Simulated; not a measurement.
# BH$_{4}$Br: geometry relaxation

- system: BH$_{4}$Br
- method: RKS revPBE/def2-TZVP

The input holds or restrains some coordinates. It belongs to a series of runs on one base structure; here: pulled along the bonds that form and break, towards end A. Figures and captions count atoms from 1; the log counts them from 0 in places.

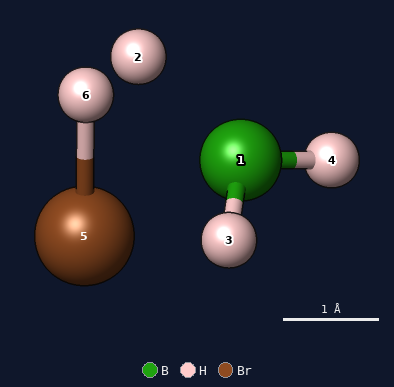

*The structure as given in the input (ball-and-stick view, seen at a tilt; atoms are numbered from 1 in the order of the input).*

Bond lengths as drawn: Br–H 1.66 Å and B–H 1.19 Å.

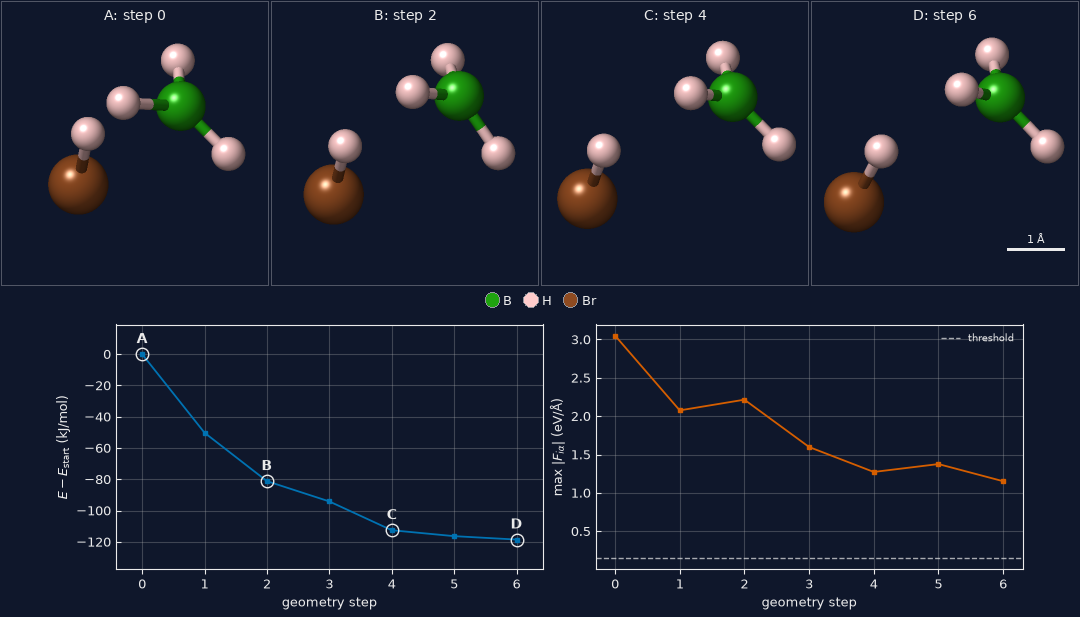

*Frames of the restrained relaxation (ball-and-stick view, seen at a tilt) above the curves, on which the letters mark them (the first geometry is step 0 here and step 1 in the log).*

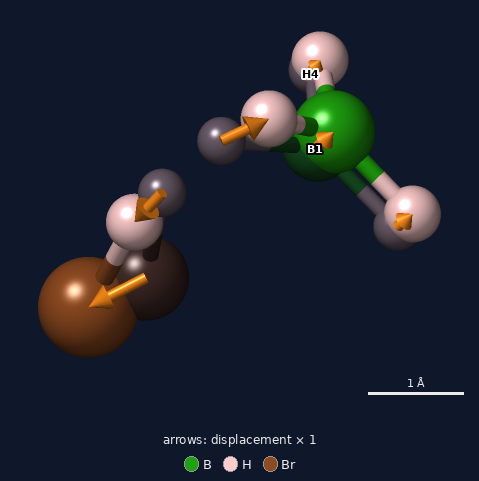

*Start (faint) and end (solid) with the displacements as orange arrows, at true length (ball-and-stick view, seen at a tilt). The two geometries are laid on each other by the best rigid fit.*

After 6 geometry steps the energy has fallen by 118.5 kJ/mol. The largest force component goes from 3.1 to 1.2 eV/Å. Br5 moves most after the best rigid fit: 0.68 Å. By element the largest moves are Br 0.68 Å, H 0.56 Å, B 0.25 Å. Among the contacts that change: B1–H2 1.540 → 1.199 Å, Br5–H6 1.661 → 1.507 Å, B1–H3 1.190 → 1.199 Å. New bonds form: B1–H2 (1.54 → 1.20 Å). (Atoms are counted from 1 in the order of the input.)

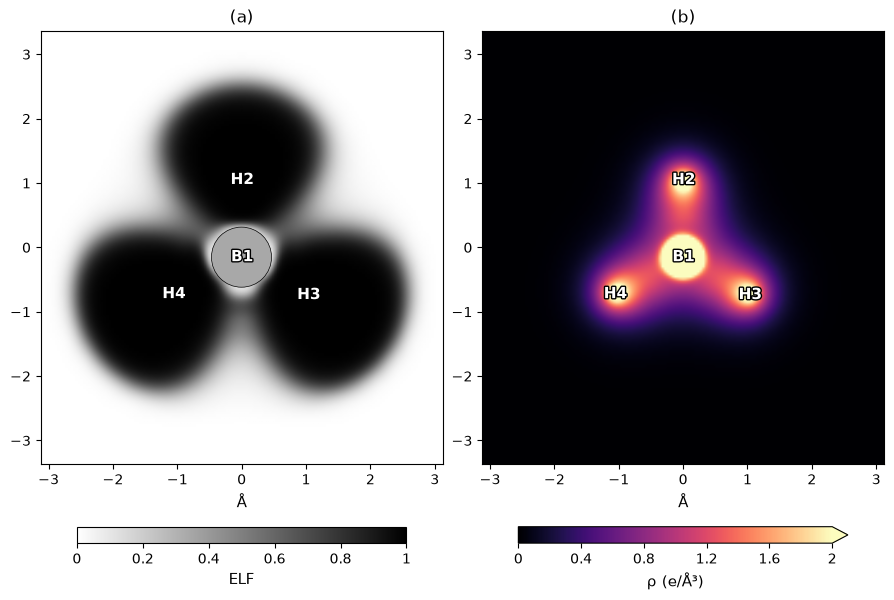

*(a) ELF; (b) total electron density on the plane of atoms H2, B1 and H4. Grey discs, where drawn, cover atomic cores.*

The section cuts through B and H sites.

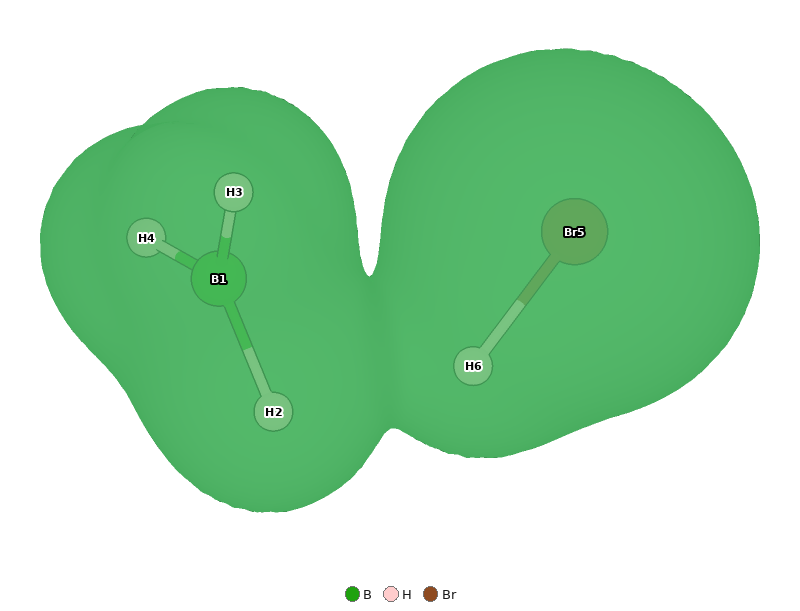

*Isosurface of the electron density at 0.08 e/Å³ (green), seen at a tilt.*

At this value the surface is in one piece. On the grid the lowest density along these lines, outside the cores, is 0.12 e/Å³ (B···H, 2.35 Å), 1.3 e/Å³ (B–H, 1.20 Å) and 1.1 e/Å³ (Br–H, 1.51 Å).

These pictures come from the run below.

Input
```yaml
crystal:
  periodic: [false, false, false]
  atoms:
    - { symbol: B, position_ang: [0.0, 0.0, 0.0] }
    - { symbol: H, position_ang: [0.0, 0.0, 1.54] }
    - { symbol: H, position_ang: [1.0305, 0.0, -0.595] }
    - { symbol: H, position_ang: [-1.0305, 0.0, -0.595] }
    - { symbol: Br, position_ang: [0.0978, -2.2185, 0.7379] }
    - { symbol: H, position_ang: [0.0382, -0.8668, 1.7013] }
basis:
  gaussian: { orbitals: def2-TZVP }
hamiltonian:
  xc: revpbe
relax:
  f_tol: 0.15
  max_steps: 25
  restrain:
    - { distance: [0, 4], at: 3.24, k: 30.0 }
    - { distance: [5, 1], at: 1.86, k: 30.0 }
    - { distance: [0, 1], at: 1.19, k: 30.0 }
    - { distance: [5, 4], at: 1.55, k: 30.0 }
output:
  orbitals: {}
```

Launched with:
```bash
dft run input.yaml --threads 2 --pin off --max-ram 3072MiB --backend cpu --events-out ev --progress --plain --runs-dir out
```

Log
```
The last accepted step is kept in [file] (removed where the run ends without a failure and the disk answers)
Engine: dft, x86_64-unknown-linux-gnu
Functional definition: revPBE
  parameter kappa = 1.245
  parameter beta = 0.06672455060314922
  exchange = pbe_x(kappa = kappa, mu = beta*pi^2/3)
  correlation = pbe_c(beta = beta)
721 factors; their error is unknown
mean field evaluation 1: about -70775.8660 eV, gradient 3.3e1 eV
mean field evaluation 2: about -70770.1553 eV, gradient 5.1e1 eV
mean field evaluation 4: about -70779.3751 eV, gradient 2.7e0 eV
mean field evaluation 8: about -70779.3871 eV, gradient 3.6e-2 eV
mean field evaluation 16: about -70779.3569 eV, gradient 4.8e-5 eV
mean field -70779.35694371 eV, -2601.0933917102 hartree, gradient 4.8e-5 eV, S^2 0.000000; 0 other end points of the search recorded, 0 dependent functions left out
the calculation of the forces begins
reference -70779.35698897 eV, -2601.0933933735 hartree; 22, 22 occupied and 81, 81 virtual orbitals, 721 factors
relax step   1: F+E_penalty+E_count = -70779.35694371 eV  Δ(F+E_penalty+E_count) = +0.000e0 eV  max|allowed force component| = 3.050e0 eV/Å  E_restraint = 28.50338340 eV  max|allowed force component, restraints' pulls added| = 3.233e1 eV/Å  Δτ_max = 0.0000 Å  (26 SCF iters, accepted)
  distance B 0 - Br 4 = 2.3400 Å
  distance H 5 - H 1 = 0.8825 Å
  distance B 0 - H 1 = 1.5400 Å
  distance H 5 - Br 4 = 1.6610 Å
these checks for a lower state are left out or cut short: starts, cluster_reference, orbital_swaps, neighbouring_geometries, increment
721 factors; their error is unknown
mean field -70779.87763770 eV, -2601.1125268613 hartree, gradient 4.9e-6 eV, S^2 0.000000; 0 other end points of the search recorded, 0 dependent functions left out
the calculation of the forces begins
reference -70779.87768361 eV, -2601.1125285485 hartree; 22, 22 occupied and 81, 81 virtual orbitals, 721 factors
relax step   2: F+E_penalty+E_count = -70779.87763770 eV  Δ(F+E_penalty+E_count) = -5.207e-1 eV  max|allowed force component| = 2.076e0 eV/Å  E_restraint = 12.45499967 eV  max|allowed force component, restraints' pulls added| = 2.179e1 eV/Å  Δτ_max = 0.1934 Å  (35 SCF iters, accepted)
  distance B 0 - Br 4 = 2.6381 Å
  distance H 5 - H 1 = 1.2215 Å
  distance B 0 - H 1 = 1.4223 Å
  distance H 5 - Br 4 = 1.6301 Å
these checks for a lower state are left out or cut short: starts, cluster_reference, orbital_swaps, neighbouring_geometries, increment
721 factors; their error is unknown
mean field evaluation 32: about -70780.1984 eV, gradient 2.3e-5 eV
mean field -70780.19840578 eV, -2601.1243148707 hartree, gradient 2.3e-5 eV, S^2 0.000000; 0 other end points of the search recorded, 0 dependent functions left out
the calculation of the forces begins
reference -70780.19845261 eV, -2601.1243165919 hartree; 22, 22 occupied and 81, 81 virtual orbitals, 721 factors
relax step   3: F+E_penalty+E_count = -70780.19840578 eV  Δ(F+E_penalty+E_count) = -3.208e-1 eV  max|allowed force component| = 2.215e0 eV/Å  E_restraint = 2.84619748 eV  max|allowed force component, restraints' pulls added| = 9.545e0 eV/Å  Δτ_max = 0.1992 Å  (34 SCF iters, accepted)
  distance B 0 - Br 4 = 2.9108 Å
  distance H 5 - H 1 = 1.5867 Å
  distance B 0 - H 1 = 1.2714 Å
  distance H 5 - Br 4 = 1.5564 Å
these checks for a lower state are left out or cut short: starts, cluster_reference, orbital_swaps, neighbouring_geometries, increment
721 factors; their error is unknown
mean field -70780.33281910 eV, -2601.1292544693 hartree, gradient 6.3e-6 eV, S^2 0.000000; 0 other end points of the search recorded, 0 dependent functions left out
the calculation of the forces begins
reference -70780.33286686 eV, -2601.1292562245 hartree; 22, 22 occupied and 81, 81 virtual orbitals, 721 factors
relax step   4: F+E_penalty+E_count = -70780.33281910 eV  Δ(F+E_penalty+E_count) = -1.344e-1 eV  max|allowed force component| = 1.598e0 eV/Å  E_restraint = 0.10857826 eV  max|allowed force component, restraints' pulls added| = 1.918e0 eV/Å  Δτ_max = 0.1946 Å  (28 SCF iters, accepted)
  distance B 0 - Br 4 = 3.1626 Å
  distance H 5 - H 1 = 1.8691 Å
  distance B 0 - H 1 = 1.1910 Å
  distance H 5 - Br 4 = 1.5158 Å
these checks for a lower state are left out or cut short: starts, cluster_reference, orbital_swaps, neighbouring_geometries, increment
721 factors; their error is unknown
mean field -70780.52360827 eV, -2601.1362658418 hartree, gradient 1.3e-5 eV, S^2 0.000000; 0 other end points of the search recorded, 0 dependent functions left out
the calculation of the forces begins
reference -70780.52365632 eV, -2601.1362676078 hartree; 22, 22 occupied and 81, 81 virtual orbitals, 721 factors
relax step   5: F+E_penalty+E_count = -70780.52360827 eV  Δ(F+E_penalty+E_count) = -1.908e-1 eV  max|allowed force component| = 1.273e0 eV/Å  E_restraint = 0.05557386 eV  max|allowed force component, restraints' pulls added| = 1.097e0 eV/Å  Δτ_max = 0.1999 Å  (28 SCF iters, accepted)
  distance B 0 - Br 4 = 3.1940 Å
  distance H 5 - H 1 = 1.8736 Å
  distance B 0 - H 1 = 1.1950 Å
  distance H 5 - Br 4 = 1.5129 Å
these checks for a lower state are left out or cut short: starts, cluster_reference, orbital_swaps, neighbouring_geometries, increment
721 factors; their error is unknown
mean field -70780.56284005 eV, -2601.1377075832 hartree, gradient 1.7e-5 eV, S^2 0.000000; 0 other end points of the search recorded, 0 dependent functions left out
the calculation of the forces begins
reference -70780.56288774 eV, -2601.1377093359 hartree; 22, 22 occupied and 81, 81 virtual orbitals, 721 factors
relax step   6: F+E_penalty+E_count = -70780.56284005 eV  Δ(F+E_penalty+E_count) = -3.923e-2 eV  max|allowed force component| = 1.376e0 eV/Å  E_restraint = 0.01632865 eV  max|allowed force component, restraints' pulls added| = 5.249e-1 eV/Å  Δτ_max = 0.2000 Å  (33 SCF iters, accepted)
  distance B 0 - Br 4 = 3.2390 Å
  distance H 5 - H 1 = 1.8677 Å
  distance B 0 - H 1 = 1.2035 Å
  distance H 5 - Br 4 = 1.5209 Å
these checks for a lower state are left out or cut short: starts, cluster_reference, orbital_swaps, neighbouring_geometries, increment
721 factors; their error is unknown
mean field -70780.58541488 eV, -2601.1385371929 hartree, gradient 1.4e-5 eV, S^2 0.000000; 0 other end points of the search recorded, 0 dependent functions left out
the calculation of the forces begins
reference -70780.58546261 eV, -2601.1385389471 hartree; 22, 22 occupied and 81, 81 virtual orbitals, 721 factors
relax step   7: F+E_penalty+E_count = -70780.58541488 eV  Δ(F+E_penalty+E_count) = -2.257e-2 eV  max|allowed force component| = 1.152e0 eV/Å  E_restraint = 0.02942704 eV  max|allowed force component, restraints' pulls added| = 1.107e-1 eV/Å  Δτ_max = 0.0342 Å  (29 SCF iters, accepted)
  distance B 0 - Br 4 = 3.2381 Å
  distance H 5 - H 1 = 1.8615 Å
  distance B 0 - H 1 = 1.1988 Å
  distance H 5 - Br 4 = 1.5067 Å
721 factors; their error is unknown
mean field evaluation 64: about -70780.5854 eV, gradient 2.5e-5 eV
mean field -70780.58541488 eV, -2601.1385371929 hartree, gradient 2.5e-5 eV, S^2 0.000000; 1 other end points of the search recorded, 0 dependent functions left out
the calculation of the forces begins
reference -70780.58546261 eV, -2601.1385389471 hartree; 22, 22 occupied and 81, 81 virtual orbitals, 721 factors
Total energy: -70780.58546261 eV, -2601.1385389471 hartree
Atom 0 at    -0.002884     0.254329    -0.009617 Å, force     0.002904    -0.128363    -0.205896 eV/Å
Atom 1 at     0.003164     0.416413     1.178150 Å, force    -0.002321     0.107627     0.244989 eV/Å
Atom 2 at     1.040062     0.246900    -0.600207 Å, force    -0.004776     0.004305    -0.011092 eV/Å
Atom 3 at    -1.053212     0.151448    -0.577489 Å, force     0.002398     0.011054    -0.013039 eV/Å
Atom 4 at     0.098378    -2.777581     1.122791 Å, force    -0.037490     1.152414     0.410126 eV/Å
Atom 5 at     0.050492    -1.376809     1.675573 Å, force     0.039284    -1.147036    -0.425088 eV/Å
Dipole moment:    -0.004824     0.127869     0.076249 e Å
```

Trajectory as extended XYZ (Å, eV, eV/Å), 7 frames, from step=1 to step=7
```
6
Properties=species:S:1:pos:R:3:forces:R:3 step=1 energy=-70779.35694
B     0.0000    0.0000    0.0000    0.0870  -1.7400   1.2601
H     0.0000    0.0000    1.5400   -0.1038   3.0504  -1.5531
H     1.0305    0.0000   -0.5950    0.4456   0.6732   0.6106
H    -1.0305    0.0000   -0.5950   -0.4673   0.5098   0.6267
Br    0.0978   -2.2185    0.7379   -0.0050  -1.6720  -0.4025
H     0.0382   -0.8668    1.7013    0.0434  -0.8214  -0.5418
6
Properties=species:S:1:pos:R:3:forces:R:3 step=2 energy=-70779.87764
B    -0.0045    0.1388    0.0176    0.1422  -1.5516   1.6241
H    -0.0070    0.1652    1.4397   -0.0159   1.0710  -2.0757
H     1.0321    0.0081   -0.5870    0.0731   0.5956   0.5141
H    -1.0340    0.0065   -0.5877   -0.1879   0.4883   0.4602
Br    0.1041   -2.3784    0.7995   -0.0623   0.5201   0.7758
H     0.0453   -1.0256    1.7071    0.0508  -1.1233  -1.2984
6
Properties=species:S:1:pos:R:3:forces:R:3 step=3 energy=-70780.19841
B    -0.0087    0.2834    0.0394    0.1598  -2.2153   0.2021
H    -0.0129    0.3165    1.3103   -0.0037   0.8649  -1.1094
H     1.0275    0.0167   -0.5791   -0.3499   0.8752   0.5287
H    -1.0324    0.0141   -0.5816    0.1992   0.7910   0.4525
Br    0.1092   -2.5045    0.8677   -0.0712   1.1737   1.0005
H     0.0533   -1.2116    1.7324    0.0659  -1.4894  -1.0745
6
Properties=species:S:1:pos:R:3:forces:R:3 step=4 energy=-70780.33282
B    -0.0072    0.3379   -0.0155   -0.2690  -1.2725   1.0962
H    -0.0115    0.4003    1.1739   -0.0111   0.7319   0.3521
H     0.9654    0.1065   -0.5592    1.5982   0.3151  -0.8018
H    -0.9846    0.0979   -0.5700   -1.3157   0.3426  -0.6433
Br    0.1147   -2.6600    0.9847   -0.0585   1.1566   0.7604
H     0.0592   -1.3679    1.7754    0.0562  -1.2737  -0.7636
6
Properties=species:S:1:pos:R:3:forces:R:3 step=5 energy=-70780.52361
B     0.0043    0.2901   -0.0327   -0.0247  -0.6639   0.3032
H     0.0240    0.3368    1.1612   -0.0045   0.4292   0.2316
H     1.0044    0.2835   -0.6435    0.6461   0.2112  -0.2723
H    -1.0126    0.1240   -0.5957   -0.6277   0.1421  -0.2318
Br    0.0843   -2.7091    1.0627   -0.0396   1.1544   0.7052
H     0.0316   -1.4106    1.8373    0.0504  -1.2730  -0.7359
6
Properties=species:S:1:pos:R:3:forces:R:3 step=6 energy=-70780.56284
B     0.0011    0.2333    0.0026   -0.0532   0.1842  -0.3458
H     0.0031    0.4436    1.1876    0.0159  -0.0475   0.1748
H     1.0405    0.2570   -0.6037   -0.0736  -0.1052   0.0953
H    -1.0526    0.1481   -0.5748    0.1092  -0.0862   0.0898
Br    0.0951   -2.8000    1.1347   -0.0406   1.3758   0.4230
H     0.0488   -1.3672    1.6428    0.0424  -1.3212  -0.4372
6
Properties=species:S:1:pos:R:3:forces:R:3 step=7 energy=-70780.58541
B    -0.0029    0.2543   -0.0096    0.0029  -0.1284  -0.2059
H     0.0032    0.4164    1.1782   -0.0023   0.1076   0.2450
H     1.0401    0.2469   -0.6002   -0.0048   0.0043  -0.0111
H    -1.0532    0.1514   -0.5775    0.0024   0.0111  -0.0130
Br    0.0984   -2.7776    1.1228   -0.0375   1.1524   0.4101
H     0.0505   -1.3768    1.6756    0.0393  -1.1470  -0.4251
```

Results in brief

```tsv
quantity	value
outcome	converged under the restraints of the input
total energy	−70780.5855 eV
mean-field energy	−70780.5855 eV
largest force (length of the vector) at the end, held atoms and coordinates included	1.224 eV/Å
hardware	2 threads of Intel Xeon @ 2.50GHz (Skylake/Cascade Lake), 32 GiB of memory available, shared host
wall time	17 s (CPU time 31 s)
peak memory	0.17 GiB
```
